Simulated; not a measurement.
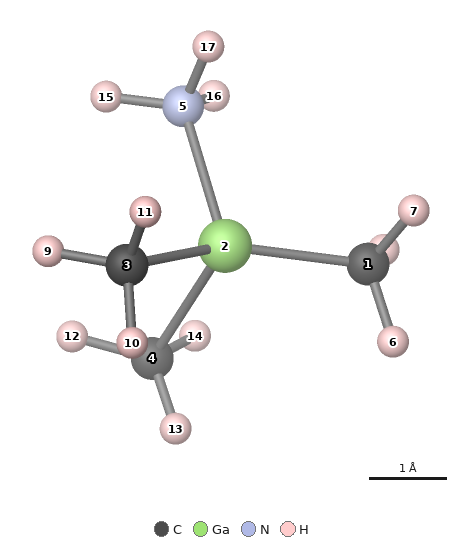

**Figure 1.** The input geometry (ball-and-stick view, seen at a tilt; atoms are numbered from 1 in the order of the input). Sticks mark near contacts.

C3H12GaN (charge +1): single-point calculation

C3H12GaN, charge +1, multiplicity 2, computed with MP2/def2-SVP, UHF.

The geometry was optimised with PBE0/def2-SVP.

## Output
```
Functional definition: HF
  name "HF"
  exchange = exact_x
  correlation = 0
1532 factors; integrals over basis functions are off by at most 1.3e-3 eV
mean field evaluation 1: about -57075.2689 eV, gradient 3.4e1 eV
mean field evaluation 2: about -57075.2706 eV, gradient 3.4e1 eV
mean field evaluation 4: about -57081.0067 eV, gradient 2.9e0 eV
mean field evaluation 8: about -57081.0899 eV, gradient 9.4e-2 eV
mean field -57081.08963327 eV, -2097.6913530705 hartree, gradient 1.2e-6 eV, S^2 0.759772; 0 other end points of the search recorded, 0 dependent functions left out
13 core orbitals not correlated: weight in the atoms' cores, before any rotation towards them, 1.000 or more for the frozen orbitals, at most 0.000 for the correlated occupied ones
reference -57081.08963327 eV, -2097.6913530705 hartree; 21, 20 occupied and 114, 115 virtual orbitals, 1532 factors
second order -22.30748538 eV of doubles, -0.00000000 eV of singles
Total energy: -57103.39711865 eV, -2098.5111380378 hartree
```

This output came from the following input.

## The input
```yaml
crystal:
  periodic: [false, false, false]
  atoms:
    - {symbol: C, position_ang: [-0.899832, 0.653013, -1.797643]}
    - {symbol: Ga, position_ang: [0.217901, 0.270090, -0.247019]}
    - {symbol: C, position_ang: [2.072974, 0.218236, 0.350014]}
    - {symbol: C, position_ang: [-0.316028, -2.041589, 0.024084]}
    - {symbol: N, position_ang: [-0.866020, 1.030385, 1.407450]}
    - {symbol: H, position_ang: [-0.526531, 0.118156, -2.682920]}
    - {symbol: H, position_ang: [-0.850115, 1.734476, -2.009210]}
    - {symbol: H, position_ang: [-1.952971, 0.379136, -1.639129]}
    - {symbol: H, position_ang: [2.184164, -0.224361, 1.350499]}
    - {symbol: H, position_ang: [2.689678, -0.353632, -0.358354]}
    - {symbol: H, position_ang: [2.461758, 1.250062, 0.381379]}
    - {symbol: H, position_ang: [0.112125, -2.220825, 1.014983]}
    - {symbol: H, position_ang: [0.256745, -2.389451, -0.841602]}
    - {symbol: H, position_ang: [-1.404640, -1.998562, -0.077906]}
    - {symbol: H, position_ang: [-0.551491, 0.663593, 2.309848]}
    - {symbol: H, position_ang: [-1.874405, 0.863755, 1.351113]}
    - {symbol: H, position_ang: [-0.753302, 2.047569, 1.464433]}
basis:
  gaussian:
    orbitals: def2-SVP
total_charge: 1
magnetization:
  spin_polarized: true
  initial_magnetization: 1
correlation:
  method: mp2
  frozen_orbitals: {C: 1, Ga: 9, H: 0, "N": 1}
```

Run as:
```bash
dft run input.yaml --threads 8 --pin off --max-ram 17400MiB --events-out events.jsonl --progress --plain --runs-dir runs
```

## Key numbers

- outcome: converged
- total energy: −2098.511138 hartree
- SCF energy: −2097.691353 hartree
- MP2 energy: −2098.511138 hartree
- correlation energy: −0.819785 hartree
- basis functions: 148
- ⟨S²⟩: 0.760
- SCF solution under orbital rotations: stable
- hardware: 8 threads of Arm Neoverse V1, 24 GiB of memory available, shared host
- wall time: 1.6 s (CPU time 11 s)
- peak memory: 0.47 GiB
